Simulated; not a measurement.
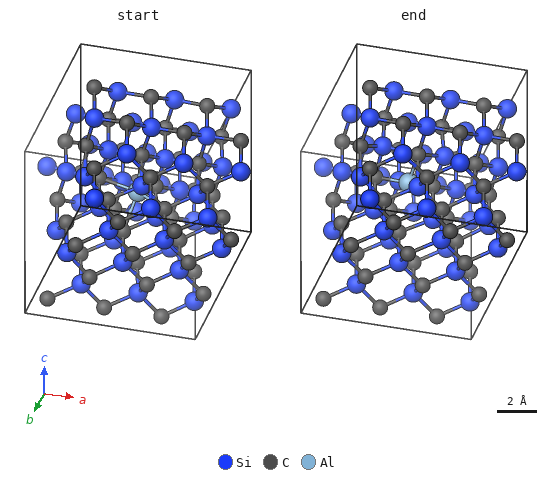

The structure of a defect cell of composition Si48C48Al (cell charge −1) before (left) and after (right) a relaxation, at one scale.

The picture is a ball-and-stick view of the cell of the calculation (origin shifted), seen from a free direction.

These are results of DFT, PBEsol, PAW, plane waves, not measurements. (plane-wave cutoff 420 eV; k-point mesh 1 × 1 × 1; mesh shifted by (0.25, 0.25, 0.25); collinear spin; atoms relaxed in a fixed cell; force threshold 0.03 eV/Å; at most 80 steps)

**Summarise the run.**

The largest move is that of the Al atom, 0.56 Å along [−3 −2 3]. Largest moves by element: Al 0.56 Å, Si 0.23 Å, C 0.10 Å. The cell doesn't change. Some distances before and after: Al–Si 1.649 → 2.316 Å, Al–C 2.220 → 2.667 Å, Al–C 2.241 → 2.652 Å, Al–C 2.259 → 1.910 Å. Bond angles that change, for instance: C–Al–C 86.6° → 109.5°, Si–C–Al 161.8° → 179.0°, Si–C–Al 167.3° → 179.3°. After 8 geometry steps the energy has fallen by 9.508 eV per cell of the calculation. The largest force component goes from 21 to 0.015 eV/Å. The program noted that the starting moments weren't kept.

Limits of the set-up: the cell is charged, on a uniform background, and energies carry no finite-size correction.

The PBEsol relaxation behind this (97 atoms in its input) needed 8 s of wall time on one NVIDIA GB200 GPU, with 8 threads of Arm Neoverse V2. The command was `dft run in.yaml --threads 8 --pin off --max-ram 118750MiB --runs-dir r --events-out ev --progress --plain --backend cuda --devices 0, --max-vram 170GiB`. The host was shared, so the time is rough. The program was a development build.
